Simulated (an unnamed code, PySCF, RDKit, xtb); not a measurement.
**CH5LiSn: a search for the lowest isomer**

Task: start from the formula CH5LiSn, draw up candidate structures, narrow them down in stages, and characterise the one that lies lowest at 298.15 K.

Plan: many cheap relaxations first (GFN2-xTB), then density-functional screening, relaxation at PBE0-D3(BJ)/def2-SVP, vibrations and a final energy. The numbers are computed, not measured.

6 further runs of the same task are left out: 6 set aside as unsound or not needed.

## (1) Possible bonding patterns

A program enumerates the bonding patterns with one Lewis structure each (two rings at most, one unusual centre or charged pair), with their diastereomers. O–O, O–halogen and N–halogen bonds and N–N–N chains are not drawn. That gives 5 candidates.

```
label             SMILES     spin
 c030    [Li][CH2][SnH3]  singlet
 c254  [CH3][Li-][SnH2+]  singlet
 c288  [LiH-][SnH+][CH3]  singlet
 c558  [CH2+][Li-][SnH3]  singlet
 c878    [Li][SnH2][CH3]  singlet
```

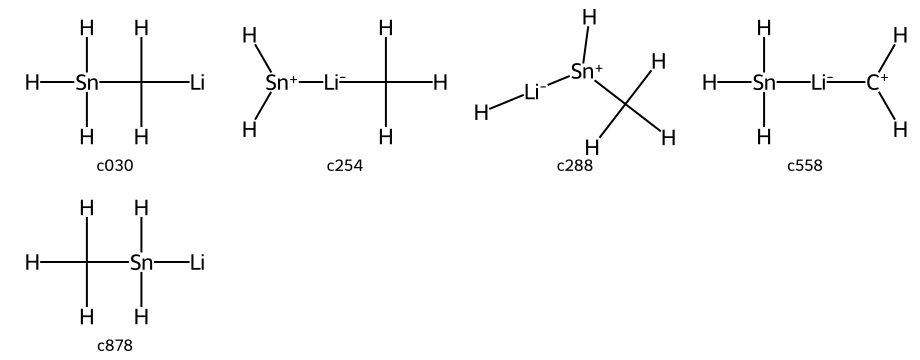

Structural formulas of the candidates.

Candidates are built by distance geometry, with a force field where one applies, in up to four conformers (letters a to d). 16 starts with atoms placed at random are added, to find patterns that the rules miss.

## (2) Cheap relaxation of all starts

All 21 starts are relaxed the same way. One of them, c558a (enumerated, embedded by distance geometry and UFF), in full:

start.xyz reads:

```xyz
8
c558a
C     -2.108887     0.833066    -0.935418
Li    -0.422700     0.909735     0.130895
Sn     1.892590     0.951574     1.584331
H     -2.799183     1.716327    -0.925953
H     -2.418075    -0.084774    -1.468396
H      1.741620    -0.124609     2.995588
H      2.209877     2.572701     2.152576
H      3.191510     0.419929     0.598023
```

Launch:

```
$ xtb start.xyz --gfn 2 --opt
```

Output (excerpt; [...] marks lines left out):

```text
* xtb version 6.7.1
[...]
          :  # basis functions                  23          :
[...]
          :  # electrons                        14          :
[...]
          :  Hamiltonian                  GFN2-xTB          :
[...]
          :  net charge                          0          :
          :  unpaired electrons                  0          :
[...]
   *** convergence criteria satisfied after 22 iterations ***
[...]
   *** GEOMETRY OPTIMIZATION CONVERGED AFTER 48 ITERATIONS ***
[...]
   *** convergence criteria satisfied after 3 iterations ***
[...]
         ::                     SUMMARY                     ::
         :::::::::::::::::::::::::::::::::::::::::::::::::::::
         :: total energy              -6.984253845355 Eh    ::
         :: gradient norm              0.000376908156 Eh/a0 ::
         :: HOMO-LUMO gap              1.733520852077 eV    ::
         ::.................................................::
         :: SCC energy                -7.044179234563 Eh    ::
         :: -> isotropic ES            0.014330935496 Eh    ::
         :: -> anisotropic ES          0.003784330061 Eh    ::
         :: -> anisotropic XC         -0.015381852214 Eh    ::
         :: -> dispersion             -0.003919114308 Eh    ::
         :: repulsion energy           0.059925389207 Eh    ::
         :: add. restraining           0.000000000000 Eh    ::
         :: total charge               0.000000000000 e     ::
         :::::::::::::::::::::::::::::::::::::::::::::::::::::
[...]
         7        2.0000           -0.3698586             -10.0644 (HOMO)
         8                         -0.3061529              -8.3308 (LUMO)
[...]
     #   Z          covCN         q      C6AA      α(0)
     1   6 C        3.477    -0.192    26.601     7.717
     2   3 Li       2.275     0.385    36.622    18.303
     3  50 Sn       3.466     0.175   329.997    33.342
     4   1 H        0.928     0.041     2.431     2.438
     5   1 H        0.929     0.042     2.425     2.435
     6   1 H        0.919    -0.058     4.283     3.237
     7   1 H        0.919    -0.058     4.299     3.243
     8   1 H        0.811    -0.335    30.162     8.623
[...]
     #   Z sym  total        # sym  WBO       # sym  WBO       # sym  WBO
 ---------------------------------------------------------------------------
     1   6 C    3.621 --     3 Sn   1.317     4 H    0.963     5 H    0.962
                             6 H    0.173     7 H    0.172
     2   3 Li   0.777 --     8 H    0.881
     3  50 Sn   2.776 --     1 C    1.317     7 H    0.745     6 H    0.742
     4   1 H    0.998 --     1 C    0.963
     5   1 H    0.998 --     1 C    0.962
     6   1 H    0.997 --     3 Sn   0.742     1 C    0.173
     7   1 H    0.997 --     3 Sn   0.745     1 C    0.172
     8   1 H    0.888 --     2 Li   0.881
 ---------------------------------------------------------------------------
[...]
molecular dipole:
                 x           y           z       tot (Debye)
 q only:       -0.782       0.054       0.404
   full:       -2.949       0.249       1.811       8.819
molecular quadrupole (traceless):
[...]
          | TOTAL ENERGY               -6.984253845355 Eh   |
          | GRADIENT NORM               0.000376908156 Eh/α |
          | HOMO-LUMO GAP               1.733520852077 eV   |
           -------------------------------------------------
[...]
```

## (3) Distinct minima at GFN2-xTB

21 of the 21 relaxations converged; 6 ended on a minimum already found. 15 distinct structures remain:

```
label             start                 SMILES after     spin  energy (kcal/mol)           note
 c557            random   [H]1[LiH]2[H][CH]1[SnH]2 ‡  singlet                0.0               
 c329            random          [LiH]1[CH3][SnH]1 ‡  singlet                1.2               
 c845            random   [SnH][CH]12[H][LiH]1[H]2 ‡  singlet                2.1               
c254a  drawn and random      [CH3][Sn]1[H][Li][H]1 ‡  singlet                4.1  bonds changed
c288a             drawn            [LiH][SnH][CH3] ‡  singlet                7.2               
c878a             drawn              [Li][SnH2][CH3]  singlet               33.5               
 c238            random           [Li][CH3].[SnH2] ‡  singlet               36.7     fell apart
 c582            random    [H][H].[LiH]1[CH2][Sn]1 ‡  singlet               50.2     fell apart
 c440            random  [H]1[LiH][Sn][CH]1.[H][H] ‡  singlet               55.8  loosely bound
 c683            random  [H]1[LiH][Sn][CH]1.[H][H] ‡  singlet               56.1     fell apart
c558a             drawn         [LiH]1[CH2][SnH2]1 ‡  singlet               59.2  bonds changed
 c552            random         [LiH]1[CH2][SnH2]1 ‡  singlet               60.9               
c030a             drawn              [Li][CH2][SnH3]  singlet               65.3               
 c445            random          [CH2][SnH2].[LiH] ‡  singlet               71.2     fell apart
 c959            random   [H].[H][H].[LiH][Sn][CH] ‡  singlet              115.0     fell apart
```

‡ marks the bonded skeleton alone, with all bonds drawn single: no Lewis structure was assigned that passes a check against the bond lengths.

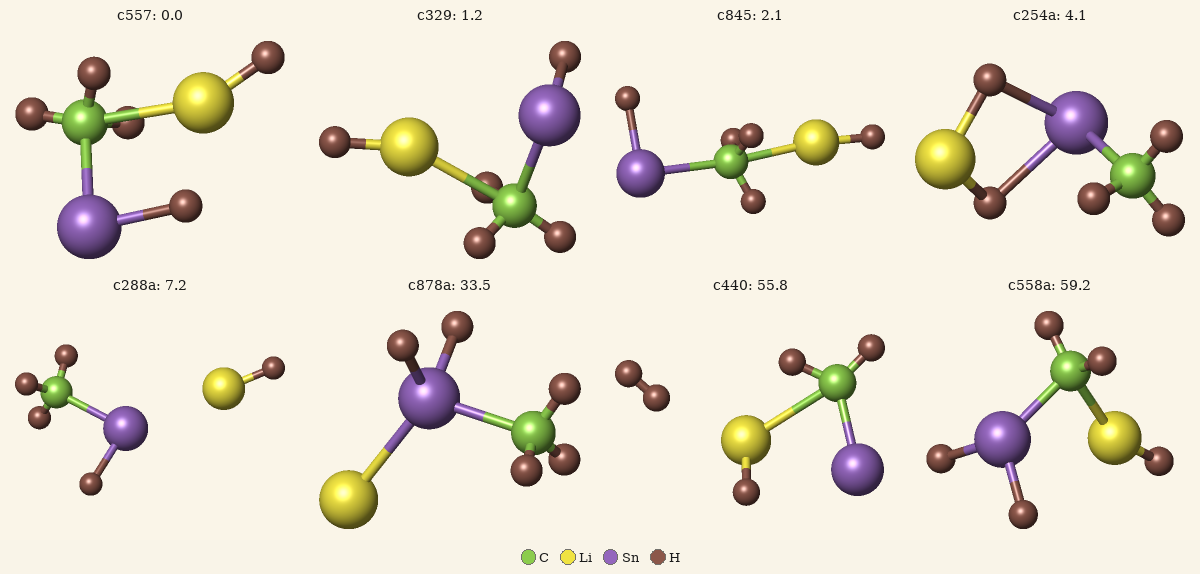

The 8 lowest minima that did not fall apart, with their GFN2-xTB energies in kcal/mol.

## (4) Second filter: single points

A choice of the minima (the low ones first, few conformers of a pattern, up to a cap) and the lowest that fell apart get a single point at r2SCAN-D4/def2-SVP on the tight-binding geometry, and one at HF/STO-3G for comparison. The lowest singlets are also tried as triplets at the same geometry (label ending in t). The first, c557:

input.yaml reads:

```yaml
crystal:
  periodic: [false, false, false]
  atoms:
    - symbol: C
      position_ang: [-0.784993, -0.829779, -0.093873]
    - symbol: Li
      position_ang: [1.034524, 0.408500, 0.524406]
    - symbol: Sn
      position_ang: [-1.577724, 1.092081, -0.943282]
    - symbol: H
      position_ang: [2.310949, 0.466717, 1.150048]
    - symbol: H
      position_ang: [-0.618922, -0.741648, 0.985177]
    - symbol: H
      position_ang: [0.172969, -1.096634, -0.553283]
    - symbol: H
      position_ang: [-1.451994, -1.684399, -0.239261]
    - symbol: H
      position_ang: [-0.045427, 2.023452, -0.418751]
basis:
  gaussian:
    orbitals: def2-SVP
hamiltonian:
  xc: r2scan
  dispersion: d4
scf:
  lower_state_search: off
```

Launch:

```
$ dft run input.yaml --threads 1 --pin off --max-ram 2610MiB --events-out events.jsonl --progress --plain --runs-dir runs
```

Output (excerpt; [...] marks lines left out):

```text
Warning: RAYON_NUM_THREADS=1 ignored (pool sized by the plan → 1); use --threads N
Functional definition: r2SCAN
  name "r2SCAN"
[...]
875 factors; their error is unknown
[...]
mean field -7152.70577692 eV, -262.8570890238 hartree, gradient 9.9e-6 eV, S^2 0.000000; 0 other end points of the search recorded, 0 dependent functions left out
reference -7152.70580190 eV, -262.8570899416 hartree; 18, 18 occupied and 56, 56 virtual orbitals, 875 factors
Total energy: -7152.73752616 eV, -262.8582557869 hartree
Checks for a lower state left out: stability, starts, cluster_reference, orbital_swaps, neighbouring_geometries, increment
```

Wall time 6.6 s (1 thread of AMD EPYC (Zen 3), shared host).

Relative energies in kcal/mol, each column from its lowest structure that stays in one piece:

```
 label                      SMILES     spin  GFN2-xTB  HF/STO-3G  r2SCAN-D4/def2-SVP
 c254a     [CH3][Sn]1[H][Li][H]1 ‡  singlet       4.1       41.4                 0.0
 c878a             [Li][SnH2][CH3]  singlet      33.5        0.0                 2.2
  c238          [Li][CH3].[SnH2] ‡  singlet      36.7      108.1                26.3
  c557  [H]1[LiH]2[H][CH]1[SnH]2 ‡  singlet       0.0       62.8                39.3
  c845  [SnH][CH]12[H][LiH]1[H]2 ‡  singlet       2.1       70.6                41.8
 c288a           [LiH][SnH][CH3] ‡  singlet       7.2       33.8                43.3
  c329         [LiH]1[CH3][SnH]1 ‡  singlet       1.2       78.0                48.2
 c557t  [H]1[LiH]2[H][CH]1[SnH]2 ‡  triplet         –          –                66.8
c878at             [Li][SnH2][CH3]  triplet         –          –                69.4
c254at     [CH3][Sn]1[H][Li][H]1 ‡  triplet         –          –                70.1
```

‡ marks the bonded skeleton alone, with all bonds drawn single: no Lewis structure was assigned that passes a check against the bond lengths.

## (5) Relaxing the best candidates

3 candidates are relaxed at PBE0-D3(BJ)/def2-SVP (chosen among the lowest in one piece). The first, c254a:

input.yaml reads:

```yaml
crystal:
  periodic: [false, false, false]
  atoms:
    - symbol: C
      position_ang: [-0.273301, 0.010743, 1.315712]
    - symbol: Li
      position_ang: [0.325213, 2.171499, -1.361599]
    - symbol: Sn
      position_ang: [1.346683, 1.575150, 1.120881]
    - symbol: H
      position_ang: [0.156701, -0.979746, 1.471449]
    - symbol: H
      position_ang: [-0.904950, -0.038381, 0.429095]
    - symbol: H
      position_ang: [-0.917853, 0.220500, 2.171265]
    - symbol: H
      position_ang: [0.054543, 2.939490, 0.088361]
    - symbol: H
      position_ang: [1.605184, 1.197812, -0.985281]
basis:
  gaussian: {orbitals: def2-SVP}
hamiltonian: {xc: pbe0, dispersion: d3bj}
scf: {lower_state_search: off}
relax: {f_tol: 0.003}
```

Launch:

```
$ dft run input.yaml --threads 1 --pin off --max-ram 2610MiB --events-out events.jsonl --progress --plain --runs-dir runs
```

Output (excerpt; [...] marks lines left out):

```text
Warning: RAYON_NUM_THREADS=1 ignored (pool sized by the plan → 1); use --threads N
[...]
Functional definition: PBE0
  name "PBE0"
[...]
958 factors; integrals over basis functions are off by at most 5.2e-4 eV
[...]
mean field -7151.32967823 eV, -262.8065183296 hartree, gradient 2.0e-6 eV, S^2 0.000000; 0 other end points of the search recorded, 0 dependent functions left out
[...]
reference -7151.32971242 eV, -262.8065195860 hartree; 18, 18 occupied and 56, 56 virtual orbitals, 958 factors
relax step   1: F+E_penalty+E_count = -7151.46867591 eV  Δ(F+E_penalty+E_count) = +0.000e0 eV  max|allowed force component| = 1.316e0 eV/Å  Δτ_max = 0.0000 Å  (14 SCF iters, accepted)
[...]
relax step   5: F+E_penalty+E_count = -7151.81887901 eV  Δ(F+E_penalty+E_count) = -7.165e-3 eV  max|allowed force component| = 9.694e-2 eV/Å  Δτ_max = 0.0550 Å  (20 SCF iters, accepted)
[...]
Total energy: -7152.00295274 eV, -262.8312607116 hartree
Atom 0 at    -0.257463     0.184201     1.056258 Å, force    -0.000145    -0.000710     0.000794 eV/Å
Atom 1 at    -0.132151     1.428350    -0.818779 Å, force     0.000098     0.000138    -0.000239 eV/Å
Atom 2 at     1.478440     1.726107     1.074166 Å, force    -0.000049     0.000106    -0.000011 eV/Å
Atom 3 at     0.202467    -0.804061     1.209798 Å, force     0.000865    -0.000386    -0.000638 eV/Å
Atom 4 at    -0.986999     0.031095     0.226388 Å, force    -0.000401     0.000073    -0.000393 eV/Å
Atom 5 at    -0.878927     0.404531     1.937744 Å, force    -0.000316     0.000945     0.000292 eV/Å
Atom 6 at     0.249702     2.883619     0.277402 Å, force    -0.000240     0.000217     0.000196 eV/Å
Atom 7 at     1.717151     1.243225    -0.713095 Å, force     0.000188    -0.000384    -0.000002 eV/Å
Dipole moment:    -0.629184    -0.207386    -0.588720 e Å
Checks for a lower state left out: stability, starts, cluster_reference, orbital_swaps, neighbouring_geometries, increment
```

Run time: 1.8 min. Hardware: 1 thread of AMD EPYC (Zen 3), shared host.

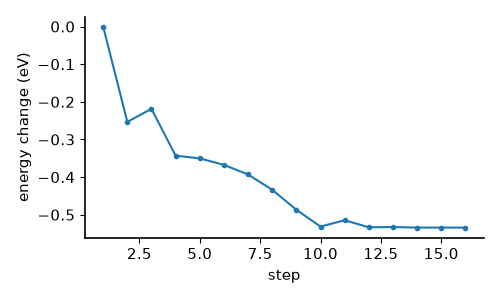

Energy along the run, all evaluated steps.

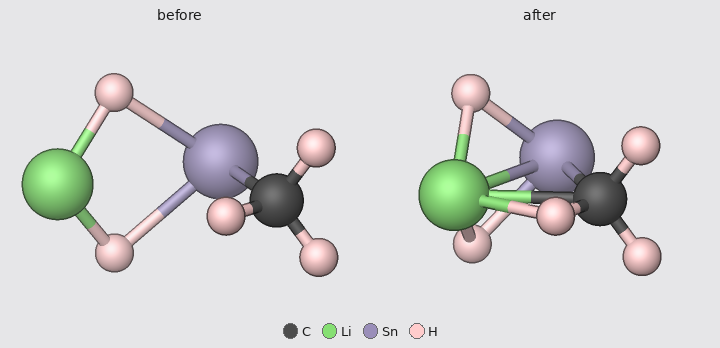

Before and after, at one scale.

After the run. Bond lengths: C1–Sn3 2.322 Å, C1–H4 1.101 Å, C1–H5 1.116 Å, C1–H6 1.101 Å, Sn3–H7 1.867 Å, Sn3–H8 1.867 Å. Some angles: C1–Sn3–H7 85.2°, C1–Sn3–H8 85.2°, Sn3–C1–H4 106.4°, Sn3–C1–H5 125.9°, Sn3–C1–H6 106.4°, H7–Sn3–H8 80.6°, H4–C1–H5 104.7°. H7 bridges Li2 and Sn3 (1.862 and 1.867 Å); H8 bridges Li2 and Sn3 (1.862 and 1.867 Å).

## (6) After refinement

```
label     spin  r2SCAN-D4/def2-SVP (kcal/mol)  PBE0-D3(BJ)/def2-SVP, relaxed (kcal/mol)     time                   note
c254a  singlet                            0.0                                       0.0  1.8 min              H-bridged
 c557  singlet                           39.3                                       0.0  6.3 min  same minimum as c254a
c878a  singlet                            2.2                                      12.7     46 s
```

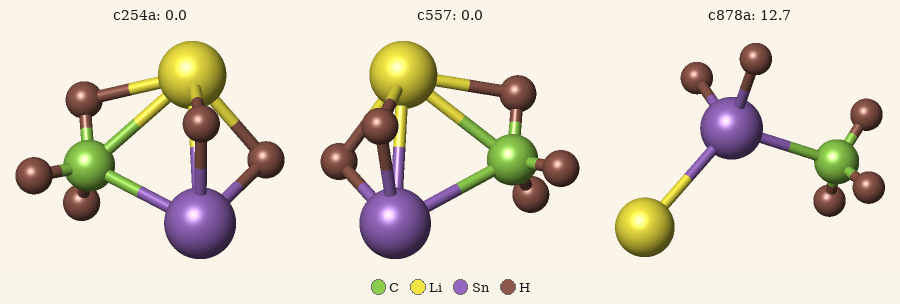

The relaxed structures, with energies at PBE0-D3(BJ)/def2-SVP in kcal/mol.

## (7) Vibrations and thermal terms

The lowest few in one piece go on as finalists. Harmonic vibrations at PBE0-D3(BJ)/def2-SVP test each finalist and give the zero-point energy and the thermal terms. The first, c254a:

input.yaml reads:

```yaml
crystal:
  periodic: [false, false, false]
  atoms:
    - {symbol: C, position_ang: [-0.257463, 0.184201, 1.056258]}
    - {symbol: Li, position_ang: [-0.132151, 1.428350, -0.818779]}
    - {symbol: Sn, position_ang: [1.478440, 1.726107, 1.074166]}
    - {symbol: H, position_ang: [0.202467, -0.804061, 1.209798]}
    - {symbol: H, position_ang: [-0.986999, 0.031095, 0.226388]}
    - {symbol: H, position_ang: [-0.878927, 0.404531, 1.937744]}
    - {symbol: H, position_ang: [0.249702, 2.883619, 0.277402]}
    - {symbol: H, position_ang: [1.717151, 1.243225, -0.713095]}
basis:
  gaussian: {orbitals: def2-SVP}
hamiltonian: {xc: pbe0, dispersion: d3bj}
scf: {lower_state_search: off}
phonons: {}
```

Launch:

```
$ dft run input.yaml --threads 1 --pin off --max-ram 2610MiB --events-out events.jsonl --progress --plain --runs-dir runs
```

Output (excerpt; [...] marks lines left out):

```text
Warning: RAYON_NUM_THREADS=1 ignored (pool sized by the plan → 1); use --threads N
[... 2 set-up lines as earlier in the session ...]
[...]
956 factors; integrals over basis functions are off by at most 5.6e-4 eV
[...]
mean field -7151.86216636 eV, -262.8260869076 hartree, gradient 3.2e-6 eV, S^2 0.000000; 0 other end points of the search recorded, 0 dependent functions left out
[...]
reference -7151.86221739 eV, -262.8260887829 hartree; 18, 18 occupied and 56, 56 virtual orbitals, 956 factors
[...]
956 factors; integrals over basis functions are off by at most 5.6e-4 eV
mean field -7151.86204560 eV, -262.8260824697 hartree, gradient 1.9e-6 eV, S^2 0.000000; 0 other end points of the search recorded, 0 dependent functions left out
[...]
reference -7151.86209655 eV, -262.8260843421 hartree; 18, 18 occupied and 56, 56 virtual orbitals, 956 factors
[...]
956 factors; integrals over basis functions are off by at most 5.6e-4 eV
[...]
Atom 1 at    -0.132151     1.428350    -0.818779 Å, force     0.000110     0.000046    -0.000069 eV/Å
Atom 2 at     1.478440     1.726107     1.074166 Å, force    -0.000304    -0.000004    -0.000213 eV/Å
Atom 3 at     0.202467    -0.804061     1.209798 Å, force     0.000886    -0.000367    -0.000619 eV/Å
Atom 4 at    -0.986999     0.031095     0.226388 Å, force    -0.000409     0.000065    -0.000397 eV/Å
Atom 5 at    -0.878927     0.404531     1.937744 Å, force    -0.000268     0.000945     0.000285 eV/Å
Atom 6 at     0.249702     2.883619     0.277402 Å, force    -0.000176     0.000395     0.000242 eV/Å
Atom 7 at     1.717151     1.243225    -0.713095 Å, force     0.000376    -0.000342    -0.000037 eV/Å
Dipole moment:    -0.629185    -0.207386    -0.588720 e Å
Vibrations: 165.02 268.49 389.86 433.95 470.92 628.08 646.39 798.55 829.62 949.91 1232.98 1408.00 1422.51 1460.12 1470.34 2946.63 3107.70 3171.27 cm⁻¹, zero-point energy 1.351448 eV
Checks for a lower state left out: stability, starts, cluster_reference, orbital_swaps, neighbouring_geometries, increment
```

Wall time 4.8 min (1 thread of AMD EPYC (Zen 3), shared host).

## (8) Thermal terms of the finalists

At 298.15 K and 1 atm, ideal gas, rigid rotor and harmonic oscillator:

```
label                        SMILES     spin  point group  lowest mode (cm⁻¹)  zero-point (kcal/mol)  G − E (kcal/mol)
c254a  [H]1[CH2][Sn]2[H][Li]1[H]2 ‡  singlet           Cs                 165                   31.2              13.2
c878a               [Li][SnH2][CH3]  singlet           Cs                 106                   31.0              12.3
```

‡ marks the bonded skeleton alone, with all bonds drawn single: no Lewis structure was assigned that passes a check against the bond lengths.

## (9) Last filter: a higher level

Single points at CCSD(T)/def2-TZVP on the refined geometries decide the order.

c254a, CCSD(T)/def2-TZVP:

Edit input.yaml of step 7 so:

```diff
@@ -12,5 +12,3 @@
 basis:
-  gaussian: {orbitals: def2-SVP}
-hamiltonian: {xc: pbe0, dispersion: d3bj}
-scf: {lower_state_search: off}
-phonons: {}
+  gaussian: {orbitals: def2-TZVP}
+correlation: {method: ccsd_t, frozen_orbitals: {H: 0, Li: 0, Sn: 4, C: 1}}
```

Launch:

```
$ dft run input.yaml --threads 1 --pin off --max-ram 2610MiB --events-out events.jsonl --progress --plain --runs-dir runs
```

Output (excerpt; [...] marks lines left out):

```text
Warning: RAYON_NUM_THREADS=1 ignored (pool sized by the plan → 1); use --threads N
Functional definition: HF
  name "HF"
[...]
1074 factors; integrals over basis functions are off by at most 1.1e-3 eV
[...]
mean field -7118.05127032 eV, -261.5835593958 hartree, gradient 2.6e-6 eV, S^2 0.000000; 0 other end points of the search recorded, 0 dependent functions left out
5 core orbitals not correlated: weight in the atoms' cores, before any rotation towards them, 1.000 or more for the frozen orbitals, at most 0.000 for the correlated occupied ones
reference -7118.05127032 eV, -261.5835593958 hartree; 13, 13 occupied and 107, 107 virtual orbitals, 1074 factors
second order -15.04883250 eV of doubles, -0.00000000 eV of singles
cycle   1  -15.28062841 eV  change   -2.3e-1 eV  update   9.5e-2
[...]
cycle   9  -15.76238032 eV  change   -4.8e-6 eV  update   2.4e-5
perturbative correction -0.47717343 eV, -0.0175358002 hartree
Total energy: -7134.29082407 eV, -262.1803519887 hartree
```

It took 61 s on 1 thread of AMD EPYC (Zen 3), shared host; peak memory 0.74 GiB.

## (10) c878a at CCSD(T)/def2-TZVP

input.yaml reads:

```yaml
crystal:
  periodic: [false, false, false]
  atoms:
    - {symbol: C, position_ang: [0.235594, 0.290333, 1.572050]}
    - {symbol: Li, position_ang: [-2.109447, 2.648516, -0.925246]}
    - {symbol: Sn, position_ang: [0.121605, 1.378893, -0.326867]}
    - {symbol: H, position_ang: [1.559386, 2.366921, -0.259945]}
    - {symbol: H, position_ang: [0.628115, 0.160372, -1.469883]}
    - {symbol: H, position_ang: [1.220251, -0.187217, 1.677152]}
    - {symbol: H, position_ang: [0.084945, 0.980730, 2.414988]}
    - {symbol: H, position_ang: [-0.541361, -0.487241, 1.611701]}
basis:
  gaussian: {orbitals: def2-TZVP}
correlation: {method: ccsd_t, frozen_orbitals: {H: 0, Li: 0, Sn: 4, C: 1}}
```

Launch:

```
$ dft run input.yaml --threads 1 --pin off --max-ram 2610MiB --events-out events.jsonl --progress --plain --runs-dir runs
```

Output (excerpt; [...] marks lines left out):

```text
Warning: RAYON_NUM_THREADS=1 ignored (pool sized by the plan → 1); use --threads N
[... 2 set-up lines as earlier in the session ...]
[...]
1076 factors; integrals over basis functions are off by at most 1.2e-3 eV
[...]
mean field -7117.84958239 eV, -261.5761475009 hartree, gradient 3.6e-6 eV, S^2 0.000000; 0 other end points of the search recorded, 0 dependent functions left out
5 core orbitals not correlated: weight in the atoms' cores, before any rotation towards them, 1.000 or more for the frozen orbitals, at most 0.000 for the correlated occupied ones
reference -7117.84958239 eV, -261.5761475009 hartree; 13, 13 occupied and 107, 107 virtual orbitals, 1076 factors
second order -14.86042618 eV of doubles, -0.00000000 eV of singles
cycle   1  -15.13631561 eV  change   -2.8e-1 eV  update   9.4e-2
[...]
cycle  10  -15.61745294 eV  change    7.6e-6 eV  update   1.4e-5
perturbative correction -0.46057813 eV, -0.0169259340 hartree
Total energy: -7133.92761345 eV, -262.1670042445 hartree
```

It took 60 s on 1 thread of AMD EPYC (Zen 3), shared host; peak memory 0.73 GiB.

(Part 1 of 2 ends here.)
